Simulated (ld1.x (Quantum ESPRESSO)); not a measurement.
# Holmium: generating and testing a PAW potential

Task: generate the file, and judge it by its errors in other configurations, its logarithmic derivatives, its ghosts and its cutoff.

The numbers are computed with ld1.x (Quantum ESPRESSO) 7.5 (PBE, scalar-relativistic, spin-unpolarised reference atom).

## (1) The atom and the settings

Typed settings, in words:

- element: holmium (Ho, Z = 67)
- type: PAW
- frozen core: [Kr] 4d10
- valence charge: 21
- reference configuration: 4f11 5s2 5p6 5d0 6s1.5 6p0 (charge +0.5)
- partial waves: 5s (bound): rcut 1.65, rcutus 1.80 bohr; 6s (bound): rcut 1.65, rcutus 1.80 bohr; 5p (bound): rcut 2.00, rcutus 2.20 bohr; 6p (bound, empty): rcut 2.00, rcutus 2.20 bohr; 5d (bound, empty): rcut 2.50, rcutus 2.80 bohr; 5d channel at 1.15 Ry: rcut 2.50, rcutus 2.80 bohr; 4f (bound): rcut 1.15, rcutus 1.50 bohr; 4f channel at 1.65 Ry: rcut 1.15, rcutus 1.50 bohr
- local potential: all-electron potential smoothed inside 1.95 bohr (lloc = -2)
- core correction: Bessel-smoothed model core inside 1.45 bohr
- augmentation charge: BESSEL, radius 1.15 bohr

An earlier all-electron run gives the scale for the radii.

All-electron outer shells of the reference configuration (PBE, scalar-relativistic, ld1.x):

```json
{"shell": "4p", "level (eV)": "-306.08", "outermost node (bohr)": "0.27", "outermost maximum (bohr)": "0.51"}
{"shell": "4d", "level (eV)": "-162.24", "outermost node (bohr)": "0.25", "outermost maximum (bohr)": "0.53"}
{"shell": "5s", "level (eV)": "-53.50", "outermost node (bohr)": "0.61", "outermost maximum (bohr)": "1.14"}
{"shell": "5p", "level (eV)": "-28.99", "outermost node (bohr)": "0.66", "outermost maximum (bohr)": "1.29"}
{"shell": "6s", "level (eV)": "-6.28", "outermost node (bohr)": "1.54", "outermost maximum (bohr)": "3.30"}
{"shell": "4f", "level (eV)": "-6.24", "outermost node (bohr)": "–", "outermost maximum (bohr)": "0.53"}
{"shell": "5d", "level (eV)": "-3.75", "outermost node (bohr)": "0.75", "outermost maximum (bohr)": "2.06"}
{"shell": "6p", "level (eV)": "-3.20", "outermost node (bohr)": "1.88", "outermost maximum (bohr)": "4.41"}
```

## (2) Generating the potential

Ho.in reads:

```
 &input
   title='Ho', zed=67., rel=1, dft='PBE', iswitch=3,
   config='[Xe] 4f11 5d0 6s1.5 6p0',
   nld=4, rlderiv=3.05, eminld=-6.0, emaxld=5.0, deld=0.02
 /
 &inputp
   pseudotype=3, lpaw=.true., tm=.true., lloc=-2, rcloc=1.95,
   nlcc=.true., new_core_ps=.true., rcore=1.45,
   which_augfun='BESSEL', rmatch_augfun=1.15,
   file_pseudopw='Ho.UPF', file_wfcaegen='ae.wfc', file_wfcncgen='nc.wfc', file_beta='beta', file_chi='chi', file_wfcusgen='us.wfc'
 /
8
5S  1  0   2.00   0.00  1.65  1.80  0.0
6S  2  0   1.50   0.00  1.65  1.80  0.0
5P  2  1   6.00   0.00  2.00  2.20  0.0
6P  3  1   0.00   0.00  2.00  2.20  0.0
5D  3  2   0.00   0.00  2.50  2.80  0.0
5D  3  2   0.00   1.15  2.50  2.80  0.0
4F  4  3  11.00   0.00  1.15  1.50  0.0
4F  4  3   0.00   1.65  1.15  1.50  0.0
 &test
   configts(1)='4f11 5s2 5p6 5d0 6s1.5 6p0'
 /
```

The run is started by

```
$ ld1.x < Ho.in > Ho.out
```

Output in Ho.out (without the banner and most projector matrices):

```text
     Program LD1 v.7.5
     --------------------------- All-electron run ----------------------------

     Ho
     scalar relativistic calculation

     atomic number is 67.00
     dft =PBE   lsd =0 sic =0 latt =0  beta=0.20 tr2=1.0E-14
     Exchange-correlation= PBE
                           (   1   4   3   4   0   0   0)
     mesh =1265 r(mesh) =  99.01857 a.u. xmin = -7.00 dx = 0.01250
     1 Ry =  13.60569312 eV, c = 137.03599908

     n l     nl                  e(Ry)          e(Ha)          e(eV)
     1 0     1S 1( 2.00)     -4079.4734     -2039.7367    -55504.0636
     2 0     2S 1( 2.00)      -682.5389      -341.2695     -9286.4149
     2 1     2P 1( 6.00)      -604.6404      -302.3202     -8226.5522
     3 0     3S 1( 2.00)      -152.6164       -76.3082     -2076.4524
     3 1     3P 1( 6.00)      -128.8164       -64.4082     -1752.6361
     4 0     4S 1( 2.00)       -30.3265       -15.1632      -412.6130
     4 1     4P 1( 6.00)       -22.4963       -11.2482      -306.0782
     3 2     3D 1(10.00)       -98.6412       -49.3206     -1342.0824
     5 0     5S 1( 2.00)        -3.9325        -1.9663       -53.5045
     5 1     5P 1( 6.00)        -2.1308        -1.0654       -28.9911
     4 2     4D 1(10.00)       -11.9247        -5.9624      -162.2441
     4 3     4F 1(11.00)        -0.4586        -0.2293        -6.2398
     5 2     5D 1( 0.00)        -0.2758        -0.1379        -3.7524
     6 0     6S 1( 1.50)        -0.4617        -0.2309        -6.2822
     6 1     6P 1( 0.00)        -0.2355        -0.1177        -3.2038

     final scf error:  2.8E-16 reached in  25 iterations

     Etot =  -25232.519683 Ry,  -12616.259842 Ha, -343305.919527 eV

     Ekin =   27291.895200 Ry,   13645.947600 Ha,  371325.150841 eV
     Encl =  -61825.069715 Ry,  -30912.534858 Ha, -841172.925855 eV
     Eh   =    9841.016867 Ry,    4920.508434 Ha,  133893.855516 eV
     Exc  =    -540.362035 Ry,    -270.181018 Ha,   -7352.000029 eV

     normalization and overlap integrals

     s(1S/1S) =  1.000000  <r> =   0.0207  <r2> =    0.0006  r(max) =   0.0132
     s(2S/2S) =  1.000000  <r> =   0.0881  <r2> =    0.0092  r(max) =   0.0749
     s(2P/2P) =  1.000000  <r> =   0.0781  <r2> =    0.0074  r(max) =   0.0605
     s(3S/3S) =  1.000000  <r> =   0.2298  <r2> =    0.0604  r(max) =   0.2113
     s(3P/3P) =  1.000000  <r> =   0.2289  <r2> =    0.0607  r(max) =   0.2086
     s(4S/4S) =  1.000000  <r> =   0.5188  <r2> =    0.3038  r(max) =   0.4821
     s(4P/4P) =  1.000000  <r> =   0.5501  <r2> =    0.3443  r(max) =   0.5068
     s(3D/3D) =  1.000000  <r> =   0.2079  <r2> =    0.0507  r(max) =   0.1687
     s(5S/5S) =  1.000000  <r> =   1.2768  <r2> =    1.8373  r(max) =   1.1420
     s(5P/5P) =  1.000000  <r> =   1.5200  <r2> =    2.6362  r(max) =   1.2941
     s(4D/4D) =  1.000000  <r> =   0.5965  <r2> =    0.4131  r(max) =   0.5261
     s(4F/4F) =  1.000000  <r> =   0.8531  <r2> =    1.0156  r(max) =   0.5261
     s(5D/5D) =  1.000000  <r> =   3.0746  <r2> =   11.7847  r(max) =   2.0551
     s(6S/6S) =  1.000000  <r> =   3.8508  <r2> =   16.7950  r(max) =   3.3046
     s(6P/6P) =  1.000000  <r> =   5.2156  <r2> =   30.9153  r(max) =   4.4053

     ------------------------ End of All-electron run ------------------------

     --------------------- Generating PAW atomic setup --------------------

      Generating local potential from pseudized AE potential:
      Matching radius rcloc =   1.9500
      Enforcing V''(0)=0 (lloc=-2)

      Local pseudo, rcloc= 1.955 Estimated cut-off energy=     8.39 Ry

      Computing core charge for nlcc:

       r > 1.47 : true rho core
      Core charge pseudized with two Bessel functions
      Integrated core pseudo-charge :   2.40
      Wfc-us  5S rcutus= 1.814  Estimated cut-off energy=    16.17 Ry
      Wfc-us  6S rcutus= 1.814  Estimated cut-off energy=    30.98 Ry
      Wfc-us  5P rcutus= 2.215  Estimated cut-off energy=    17.10 Ry
      Wfc-us  6P rcutus= 2.215  Estimated cut-off energy=    30.67 Ry
      Wfc-us  5D rcutus= 2.774  Estimated cut-off energy=    14.69 Ry
      Wfc-us  5D rcutus= 2.774  Estimated cut-off energy=    25.66 Ry
      Wfc-us  4F rcutus= 1.485  Estimated cut-off energy=    72.34 Ry
      Wfc-us  4F rcutus= 1.485  Estimated cut-off energy=   124.02 Ry

     Required augmentation: BESSEL   radius:    1.150000
     Suggested rho cutoff for augmentation: 115.61 Ry

     Estimated PAW energy = -829.418262 Ryd

     The PAW screened D coefficients
     2.12986     0.70986     0.00000     0.00000     0.00000     0.00000
     0.00000     0.00000
     0.70986     0.20462     0.00000     0.00000     0.00000     0.00000
     0.00000     0.00000
     0.00000     0.00000    -0.56477    -0.01478     0.00000     0.00000
     0.00000     0.00000
     0.00000     0.00000    -0.01478    -0.05479     0.00000     0.00000
     0.00000     0.00000
     0.00000     0.00000     0.00000     0.00000    -0.09067    -0.02437
     0.00000     0.00000
     0.00000     0.00000     0.00000     0.00000    -0.02437    -0.23667
     0.00000     0.00000
     0.00000     0.00000     0.00000     0.00000     0.00000     0.00000
    -2.97091    -4.01547
     0.00000     0.00000     0.00000     0.00000     0.00000     0.00000
    -4.01547   -15.34298

     The PAW descreened D coefficients (US)
    -3.76186    -1.14426     0.00000     0.00000     0.00000     0.00000
     0.00000     0.00000
    -1.14426    -0.40402     0.00000     0.00000     0.00000     0.00000
     0.00000     0.00000
     0.00000     0.00000    -0.50054    -1.01075     0.00000     0.00000
     0.00000     0.00000
     0.00000     0.00000    -1.01075    -0.62245     0.00000     0.00000
     0.00000     0.00000
     0.00000     0.00000     0.00000     0.00000     1.00253    -0.18728
     0.00000     0.00000
     0.00000     0.00000     0.00000     0.00000    -0.18728    -1.83812
     0.00000     0.00000
     0.00000     0.00000     0.00000     0.00000     0.00000     0.00000
     1.40602    -3.87478
     0.00000     0.00000     0.00000     0.00000     0.00000     0.00000
    -3.87478   -18.53884

     ------------------- End of pseudopotential generation -------------------

     [... the all-electron block is printed once more ...]


     Computing logarithmic derivative in   3.04675
     Computing logarithmic derivative in   3.04675
     Computing the partial wave expansion
     R is outside the sphere for l=    0 j= 0.00
     R is outside the sphere for l=    0 j= 0.00
     R is outside the sphere for l=    1 j= 0.00
     R is outside the sphere for l=    1 j= 0.00
     R is outside the sphere for l=    2 j= 0.00
     R is outside the sphere for l=    2 j= 0.00
     R is outside the sphere for l=    3 j= 0.00
     R is outside the sphere for l=    3 j= 0.00

     ---------------------- Testing the pseudopotential ----------------------

     Ho
     scalar relativistic calculation

     atomic number is 67.00   valence charge is 21.00
     dft = SLA  PW   PBX  PBC   lsd =0 sic =0 latt =0  beta=0.20 tr2=1.0E-14
     mesh =1265 r(mesh) =  99.01857 xmin = -7.00 dx = 0.01250

     n l     nl             e AE (Ry)        e PS (Ry)    De AE-PS (Ry)
     4 3     4F   1(11.00)       -0.45861       -0.45866        0.00004
     1 0     5S   1( 2.00)       -3.93251       -3.93257        0.00006
     2 1     5P   1( 6.00)       -2.13081       -2.13085        0.00005
     3 2     5D   1( 0.00)       -0.27580       -0.27583        0.00003
     2 0     6S   1( 1.50)       -0.46174       -0.46176        0.00002
     3 1     6P   1( 0.00)       -0.23547       -0.23549        0.00002

     eps = 9.4E-15  iter = 11

     Etot =  -25232.519683 Ry,  -12616.259842 Ha, -343305.919527 eV
     Etotps =  -829.418222 Ry,    -414.709111 Ha,  -11284.809799 eV

     Ekin =     636.301950 Ry,     318.150975 Ha,    8657.329064 eV
     Encl =   -1247.027430 Ry,    -623.513715 Ha,  -16966.672529 eV
     Ehrt =     321.669213 Ry,     160.834607 Ha,    4376.532602 eV
     Ecxc =    -540.361955 Ry,    -270.180978 Ha,   -7351.998936 eV
     (Ecc =      -3.052389 Ry,      -1.526194 Ha,     -41.529864 eV)

     ---------------------- End of pseudopotential test ----------------------
```

It took 3.4 s on 1 thread of Intel Xeon Platinum 8488C, shared host. This counts the later configuration tests of the new file too.

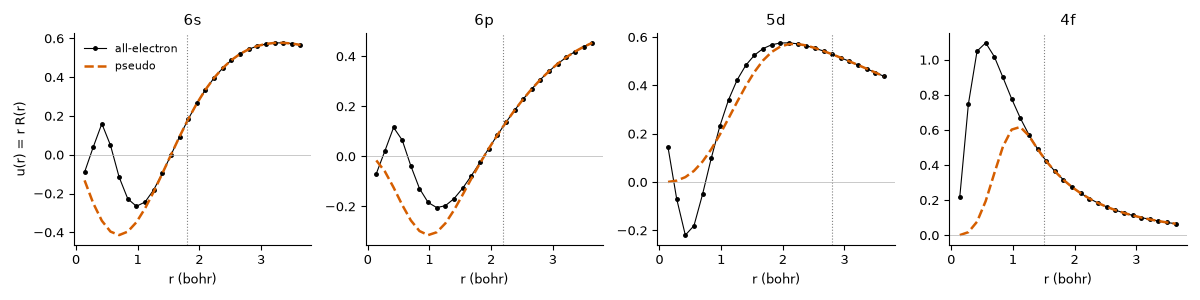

All-electron and pseudo partial waves (6s, 6p, 5d, 4f), with the matching radii dotted. The curves join 26 sampled radii, too few to resolve the innermost nodes.

(Continued in part 2 of 2.)
